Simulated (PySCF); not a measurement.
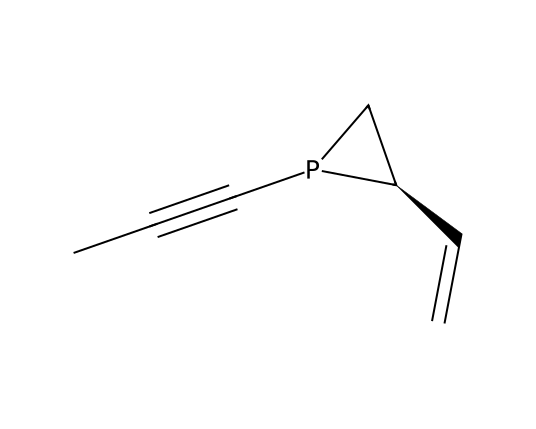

Computed geometry: GFN2-xTB optimisation. No frequency run is at hand to confirm it as a minimum. Level of theory: PBE0/pcSseg-1, gas phase (PySCF 2.14.0).

**What is the LUMO energy (Kohn–Sham orbital)?**

−0.42 eV.

**Give the dipole moment at this level.**

1.78 D.

**Estimate the HOMO energy (Kohn–Sham orbital).**

−6.49 eV.

The geometry is semi-empirical. Around P such bond lengths and angles can be off by a tenth of an ångström or more and by several degrees, and values that hang on the shape move with them.

Timing: the PBE0/pcSseg-1 NMR shielding run behind this (17 atoms in its input) took 99 s of wall time on one thread (processor not recorded).
